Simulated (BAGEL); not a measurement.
# A workflow on AlHCl2 (SMILES [H][Al]([Cl])[Cl])

We compute a geometry optimisation (RI-MP2/x2c-SV(P)all), then a structure relaxation (RI-MP2/x2c-SVPall), then a structure relaxation (RI-MP2/x2c-TZVPall) of AlHCl2. 

The results are computed with BAGEL 1.2.2.

## (1) The molecule

AlHCl2: 4 atoms, total charge 0, spin state singlet. As SMILES, `[H][Al]([Cl])[Cl]`. The shape comes from GFN2-xTB, which is rough for such elements, and wasn't checked as a minimum. The run starts from this shape.

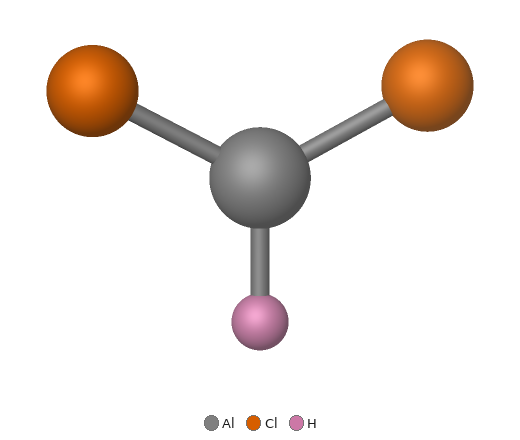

The structure, seen from a chosen angle (aluminium grey, chlorine orange, hydrogen pink).

## (2) A geometry optimisation at RI-MP2/x2c-SV(P)all (DKH2, density fitting with tzvpp-jkfit, property bond length) (run 1)

Input file calc.json:

```json
{ "bagel": [

{
  "title": "molecule",
  "basis": "x2c-sv_p_all.json",
  "df_basis": "tzvpp-jkfit",
  "angstrom": "true",
  "dkh": "true",
  "geometry": [
    { "atom": "Al", "xyz": [   -0.047750,   -0.080660,   -0.000420 ] },
    { "atom": "Cl", "xyz": [    1.971850,   -0.182600,    0.014280 ] },
    { "atom": "Cl", "xyz": [   -1.095680,    1.649890,   -0.015830 ] },
    { "atom": "H", "xyz": [   -0.828410,   -1.386630,    0.001980 ] }
  ]
},
{
  "title": "optimize",
  "opttype": "energy",
  "internal": "false",
  "maxiter": 40,
  "method": [
    {
      "title": "mp2",
      "ncore": 15
    }
  ]
}

]}
```

The basis set x2c-SV(P)all is read from a file made from the Basis Set Exchange's data (not shown).

Run with:

```console
$ BAGEL_NUM_THREADS=1 BAGEL calc.json > calc.out
```

Output:

```text
* using 1 threads per process

  ===============================================================
  ===============================================================

  *** Geometry ***

  { "atom" : "Al", "xyz" : [     -0.090234,     -0.152425,     -0.000794 ] },
  { "atom" : "Cl", "xyz" : [      3.726256,     -0.345064,      0.026985 ] },
  { "atom" : "Cl", "xyz" : [     -2.070535,      3.117840,     -0.029914 ] },
  { "atom" : "H", "xyz" : [     -1.565468,     -2.620351,      0.003742 ] },

  Number of auxiliary basis functions:      402

  Since a DF basis is specified, we compute 2- and 3-index integrals:
    o Being stored without compression. Storage requirement is 0.010 GB

  Number of basis functions:       56
  Number of electrons      :       48

    * METHOD: MOLECULE                             0.35

    * Use approximate Hessian for optimization

  *** RHF ***

  === Nuclear Repulsion ===
   168.8580644117

      * DIIS with orbital gradients will be used.

  === RHF iteration (x2c-sv_p_all.json) ===
      0      -1164.43959504          0.00907476           0.08
      1      -1164.47648918          0.00330135           0.08
      2      -1164.48114957          0.00073595           0.08
      3      -1164.48142904          0.00009642           0.08
      4      -1164.48143471          0.00002217           0.07
      5      -1164.48143497          0.00000444           0.06
      6      -1164.48143498          0.00000112           0.05
      7      -1164.48143498          0.00000016           0.06
      8      -1164.48143498          0.00000005           0.06
      9      -1164.48143498          0.00000001           0.06
    * SCF iteration converged.

    * Permanent dipole moment:
           (    0.123678,     0.211255,     0.001261) a.u.

  === DF-MP2 calculation ===

    * freezing 15 orbitals

      MP2 correlation energy:   -0.3157105356

    * Permanent dipole moment: MP2 unrelaxed
           (    0.115889,     0.198157,     0.001240) a.u.

  === Z-vector iteration ===

      0     0.00021782736041           0.01
      1     0.00005292759193           0.01
      2     0.00001237841155           0.01
      3     0.00000404735750           0.02
      4     0.00000079565000           0.01
      5     0.00000011260066           0.02
      6     0.00000001849758           0.02
      7     0.00000000398038           0.01

    * Permanent dipole moment: MP2 relaxed
           (    0.095400,     0.163613,     0.001143) a.u.

  * Nuclear energy gradient

    o Atom   0
        x          0.0070120262
        y          0.0109958381
        z         -0.0000476673
    o Atom   1
        x         -0.0271159986
        y         -0.0019892229
        z         -0.0001608946
    o Atom   2
        x          0.0108816531
        y         -0.0244610606
        z          0.0002110204
    o Atom   3
        x          0.0092223194
        y          0.0154544454
        z         -0.0000024585

  === Convergence status ===

                         Maximum     Tolerance   Converged?
  * Gradient            0.027116      0.000300           No
  * Displacement        0.027063      0.001200           No
  * Energy change   -1164.797146      0.000001           No

  *** Geometry optimization started ***
     iter         energy               grad rms       time

      1      -1164.79714552          0.01274764        3.12
      2      -1164.79881742          0.00930781        3.35
      3      -1164.80105552          0.00300995        3.51
      4      -1164.80123371          0.00193214        3.86
      5      -1164.80132396          0.00134855        3.73
      6      -1164.80140833          0.00152944        3.56
      7      -1164.80165765          0.00034319        3.61
      8      -1164.80166199          0.00002059        3.56

  *** Geometry ***

  { "atom" : "Al", "xyz" : [     -0.169450,     -0.285210,     -0.000745 ] },
  { "atom" : "Cl", "xyz" : [      3.773312,     -0.293148,      0.027080 ] },
  { "atom" : "Cl", "xyz" : [     -2.049632,      3.180165,     -0.029733 ] },
  { "atom" : "H", "xyz" : [     -1.690964,     -2.836244,     -0.001581 ] },

    * METHOD: OPTIMIZE                            28.31

  ===============================================================
```

It took 29 s on 1 thread of Intel Xeon at 2.50GHz (Skylake/Cascade Lake), shared host; peak memory 0.14 GiB.

Step by step:

```csv
step,energy from the first frame kept (eV),largest force (eV/Å)
0,0.0000,1.3981
1,-0.0455,0.9774
2,-0.1064,0.4612
3,-0.1112,0.2389
4,-0.1137,0.1506
5,-0.1160,0.2176
6,-0.1228,0.0525
7,-0.1229,0.0028
```

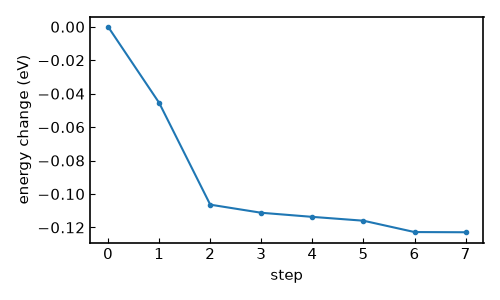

Energy along the run.

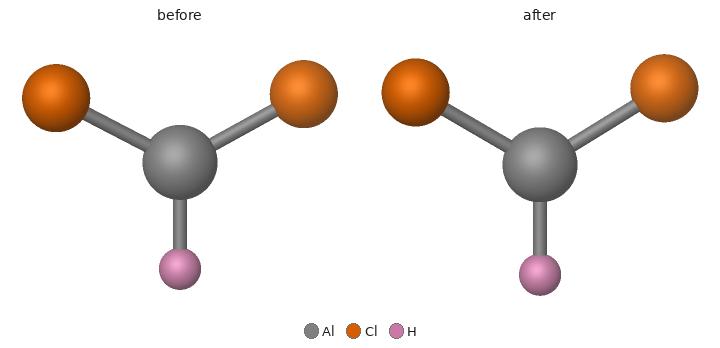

Before and after, at one scale.

After the run. Bond lengths: Al1–Cl2 2.086 Å, Al1–Cl3 2.086 Å, Al1–H4 1.572 Å. Angles: Cl2–Al1–Cl3 118.6°, Cl2–Al1–H4 120.7°, Cl3–Al1–H4 120.7°.

## (3) A structure relaxation at RI-MP2/x2c-SVPall (DKH2, density fitting with tzvpp-jkfit, property bond length) (run 2)

Input file input.json:

```json
{ "bagel": [

{
  "title": "molecule",
  "basis": "x2c-svpall.json",
  "df_basis": "tzvpp-jkfit",
  "angstrom": true,
  "dkh": true,
  "geometry": [
    { "atom": "Al", "xyz": [   -0.047750,   -0.080660,   -0.000420 ] },
    { "atom": "Cl", "xyz": [    1.971850,   -0.182600,    0.014280 ] },
    { "atom": "Cl", "xyz": [   -1.095680,    1.649890,   -0.015830 ] },
    { "atom": "H", "xyz": [   -0.828410,   -1.386630,    0.001980 ] }
  ]
},
{
  "title": "optimize",
  "internal": false,
  "maxiter": 40,
  "method": [
    { "title": "mp2", "ncore": 15 }
  ]
}

]}
```

The basis set x2c-SVPall is read from a file made from the Basis Set Exchange's data (not shown).

Run with:

```console
$ BAGEL_NUM_THREADS=1 BAGEL input.json > input.out
```

Output:

```text
* using 1 threads per process

  ===============================================================
  ===============================================================

  *** Geometry ***

  { "atom" : "Al", "xyz" : [     -0.090234,     -0.152425,     -0.000794 ] },
  { "atom" : "Cl", "xyz" : [      3.726256,     -0.345064,      0.026985 ] },
  { "atom" : "Cl", "xyz" : [     -2.070535,      3.117840,     -0.029914 ] },
  { "atom" : "H", "xyz" : [     -1.565468,     -2.620351,      0.003742 ] },

  Number of auxiliary basis functions:      402

  Since a DF basis is specified, we compute 2- and 3-index integrals:
    o Being stored without compression. Storage requirement is 0.011 GB

  Number of basis functions:       59
  Number of electrons      :       48

    * METHOD: MOLECULE                             0.31

    * Use approximate Hessian for optimization

  *** RHF ***

  === Nuclear Repulsion ===
   168.8580644117

      * DIIS with orbital gradients will be used.

  === RHF iteration (x2c-svpall.json) ===
      0      -1164.44180493          0.00871460           0.08
      1      -1164.47852648          0.00315277           0.08
      2      -1164.48316883          0.00071137           0.08
      3      -1164.48344888          0.00009146           0.08
      4      -1164.48345445          0.00002129           0.08
      5      -1164.48345471          0.00000424           0.08
      6      -1164.48345473          0.00000108           0.07
      7      -1164.48345473          0.00000017           0.07
      8      -1164.48345473          0.00000005           0.07
      9      -1164.48345473          0.00000001           0.07
    * SCF iteration converged.

    * Permanent dipole moment:
           (    0.126663,     0.216246,     0.001248) a.u.

  === DF-MP2 calculation ===

    * freezing 15 orbitals

      MP2 correlation energy:   -0.3236578751

    * Permanent dipole moment: MP2 unrelaxed
           (    0.117414,     0.200707,     0.001233) a.u.

  === Z-vector iteration ===

      0     0.00019572041634           0.02
      1     0.00004811941601           0.02
      2     0.00001128711620           0.02
      3     0.00000367229530           0.02
      4     0.00000073117613           0.02
      5     0.00000010511306           0.02
      6     0.00000001825749           0.02
      7     0.00000000389248           0.02

    * Permanent dipole moment: MP2 relaxed
           (    0.084605,     0.145553,     0.001180) a.u.

  * Nuclear energy gradient

    o Atom   0
        x          0.0095669210
        y          0.0152691738
        z         -0.0000567275
    o Atom   1
        x         -0.0265100452
        y         -0.0018844212
        z         -0.0001570381
    o Atom   2
        x          0.0106865263
        y         -0.0238781341
        z          0.0002070158
    o Atom   3
        x          0.0062565980
        y          0.0104933815
        z          0.0000067498

  === Convergence status ===

                         Maximum     Tolerance   Converged?
  * Gradient            0.026510      0.000300           No
  * Displacement        0.026461      0.001200           No
  * Energy change   -1164.807113      0.000001           No

  *** Geometry optimization started ***
     iter         energy               grad rms       time

      1      -1164.80711260          0.01246562        4.29
      2      -1164.80867144          0.00862756        4.10
      3      -1164.81041055          0.00333588        3.49
      4      -1164.81063371          0.00202140        2.97
      5      -1164.81072615          0.00122308        4.01
      6      -1164.81078157          0.00129252        3.60
      7      -1164.81100367          0.00035754        3.87
      8      -1164.81100859          0.00001929        4.05

  *** Geometry ***

  { "atom" : "Al", "xyz" : [     -0.167599,     -0.282107,     -0.000746 ] },
  { "atom" : "Cl", "xyz" : [      3.772527,     -0.295501,      0.027085 ] },
  { "atom" : "Cl", "xyz" : [     -2.051311,      3.178386,     -0.029736 ] },
  { "atom" : "H", "xyz" : [     -1.673152,     -2.806332,     -0.001596 ] },

    * METHOD: OPTIMIZE                            30.37

  ===============================================================
```

Wall time 32 s (1 thread of Intel Xeon at 2.50GHz (Skylake/Cascade Lake), shared host); peak memory 0.15 GiB.

Step by step:

```csv
step,energy from the first frame kept (eV),largest force (eV/Å)
0,0.0000,1.3667
1,-0.0424,0.9265
2,-0.0897,0.5121
3,-0.0958,0.2736
4,-0.0983,0.1388
5,-0.0998,0.1666
6,-0.1059,0.0548
7,-0.1060,0.0027
```

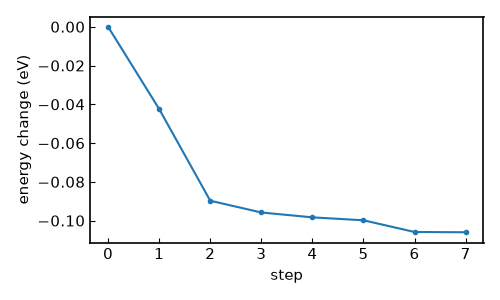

Energy along the run.

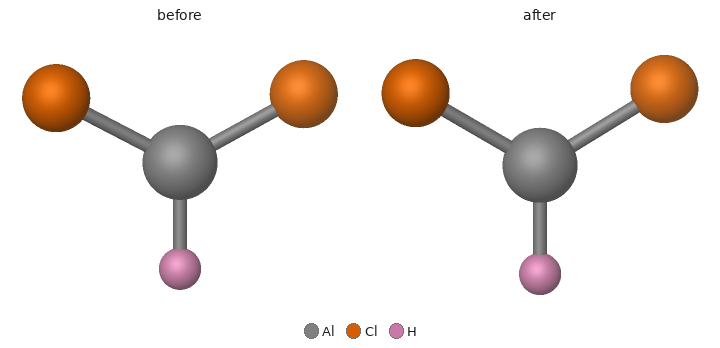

Before and after, at one scale.

After the run. Bond lengths: Al1–Cl2 2.085 Å, Al1–Cl3 2.085 Å, Al1–H4 1.555 Å. Angles: Cl2–Al1–Cl3 118.8°, Cl2–Al1–H4 120.6°, Cl3–Al1–H4 120.6°.

## (4) A geometry optimisation at RI-MP2/x2c-TZVPall (DKH2, density fitting with tzvpp-jkfit, property bond length) (run 3)

input.json, as its differences from that of step 3:

```diff
@@ -4,3 +4,3 @@
   "title": "molecule",
-  "basis": "x2c-svpall.json",
+  "basis": "x2c-tzvpall.json",
   "df_basis": "tzvpp-jkfit",
```

The basis set x2c-TZVPall is read from a file made from the Basis Set Exchange's data (not shown).

Run with:

```console
$ BAGEL_NUM_THREADS=1 BAGEL input.json > input.out
```

Output:

```text
* using 1 threads per process

  ===============================================================
  ===============================================================

  *** Geometry ***

  { "atom" : "Al", "xyz" : [     -0.090234,     -0.152425,     -0.000794 ] },
  { "atom" : "Cl", "xyz" : [      3.726256,     -0.345064,      0.026985 ] },
  { "atom" : "Cl", "xyz" : [     -2.070535,      3.117840,     -0.029914 ] },
  { "atom" : "H", "xyz" : [     -1.565468,     -2.620351,      0.003742 ] },

  Number of auxiliary basis functions:      402

  Since a DF basis is specified, we compute 2- and 3-index integrals:
    o Being stored without compression. Storage requirement is 0.044 GB

  Number of basis functions:      117
  Number of electrons      :       48

    * METHOD: MOLECULE                             0.47

    * Use approximate Hessian for optimization

  *** RHF ***

  === Nuclear Repulsion ===
   168.8580644117

      * DIIS with orbital gradients will be used.

  === RHF iteration (x2c-tzvpall.json) ===
      0      -1164.86208307          0.00804714           0.24
      1      -1164.91052904          0.00336821           0.17
      2      -1164.91812351          0.00064795           0.23
      3      -1164.91855600          0.00012470           0.15
      4      -1164.91857179          0.00003264           0.16
      5      -1164.91857297          0.00000879           0.16
      6      -1164.91857307          0.00000192           0.18
      7      -1164.91857308          0.00000053           0.18
      8      -1164.91857308          0.00000011           0.18
      9      -1164.91857308          0.00000002           0.19
     10      -1164.91857308          0.00000001           0.20
    * SCF iteration converged.

    * Permanent dipole moment:
           (    0.116442,     0.199165,     0.001102) a.u.

  === DF-MP2 calculation ===

    * freezing 15 orbitals

      MP2 correlation energy:   -0.4382144086

    * Permanent dipole moment: MP2 unrelaxed
           (    0.111836,     0.191400,     0.001083) a.u.

  === Z-vector iteration ===

      0     0.00011605451152           0.07
      1     0.00003273555001           0.07
      2     0.00000800786147           0.06
      3     0.00000288254075           0.07
      4     0.00000060057812           0.06
      5     0.00000008183309           0.05
      6     0.00000002235569           0.06
      7     0.00000000460362           0.06

    * Permanent dipole moment: MP2 relaxed
           (    0.097549,     0.167274,     0.001017) a.u.

  * Nuclear energy gradient

    o Atom   0
        x          0.0089642656
        y          0.0143160568
        z         -0.0000521771
    o Atom   1
        x         -0.0252519480
        y         -0.0019408306
        z         -0.0001492806
    o Atom   2
        x          0.0100568049
        y         -0.0228215116
        z          0.0001963104
    o Atom   3
        x          0.0062308776
        y          0.0104462853
        z          0.0000051473

  === Convergence status ===

                         Maximum     Tolerance   Converged?
  * Gradient            0.025252      0.000300           No
  * Displacement        0.025209      0.001200           No
  * Energy change   -1165.356787      0.000001           No

  *** Geometry optimization started ***
     iter         energy               grad rms       time

      1      -1165.35678749          0.01189085        8.47
      2      -1165.35822425          0.00845648       11.41
      3      -1165.35998807          0.00322317        9.25
      4      -1165.36019758          0.00202856       10.26
      5      -1165.36029365          0.00122607        9.44
      6      -1165.36034828          0.00131803       10.50
      7      -1165.36060753          0.00046871        9.53
      8      -1165.36061804          0.00002628       10.58

  *** Geometry ***

  { "atom" : "Al", "xyz" : [     -0.173800,     -0.292502,     -0.000742 ] },
  { "atom" : "Cl", "xyz" : [      3.767185,     -0.286578,      0.027006 ] },
  { "atom" : "Cl", "xyz" : [     -2.040832,      3.178063,     -0.029643 ] },
  { "atom" : "H", "xyz" : [     -1.679858,     -2.817419,     -0.001900 ] },

    * METHOD: OPTIMIZE                            79.44

  ===============================================================
```

Wall time 81 s (1 thread of Intel Xeon at 2.50GHz (Skylake/Cascade Lake), shared host); peak memory 0.34 GiB.

Steps, from the record of the run:

```csv
step,energy from the first frame kept (eV),largest force (eV/Å)
0,0.0000,1.3024
1,-0.0391,0.9075
2,-0.0871,0.4952
3,-0.0928,0.2750
4,-0.0954,0.1398
5,-0.0969,0.1694
6,-0.1039,0.0718
7,-0.1042,0.0034
```

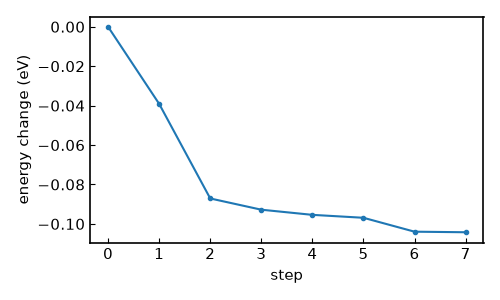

Energy along the run.

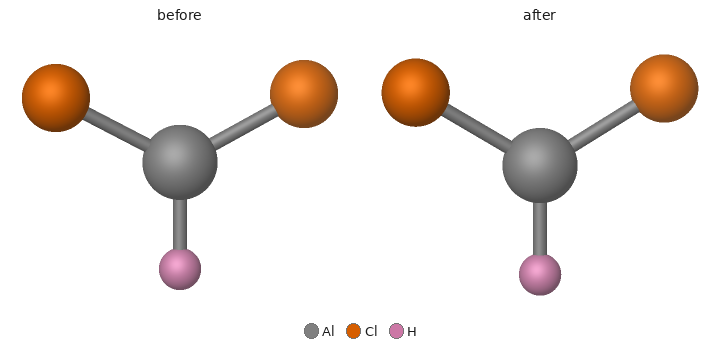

Before and after, at one scale.

After the run. Bond lengths: Al1–Cl2 2.086 Å, Al1–Cl3 2.085 Å, Al1–H4 1.556 Å. Angles: Cl2–Al1–Cl3 118.2°, Cl2–Al1–H4 120.9°, Cl3–Al1–H4 120.9°.

## (5) Results

| quantity | value |
| --- | --- |
| run 1, RI-MP2/x2c-SV(P)all: total energy at the end | -1164.80166 Eh |
| run 2, RI-MP2/x2c-SVPall: total energy at the end | -1164.81101 Eh |
| run 3, RI-MP2/x2c-TZVPall: total energy at the end | -1165.36062 Eh |

What this shows: The optimisation (run 1, RI-MP2/x2c-SV(P)all) took 8 steps and changed the energy by -0.123 eV. The optimisation (run 2, RI-MP2/x2c-SVPall) took 8 steps and changed the energy by -0.106 eV. The optimisation (run 3, RI-MP2/x2c-TZVPall) took 8 steps and changed the energy by -0.104 eV.
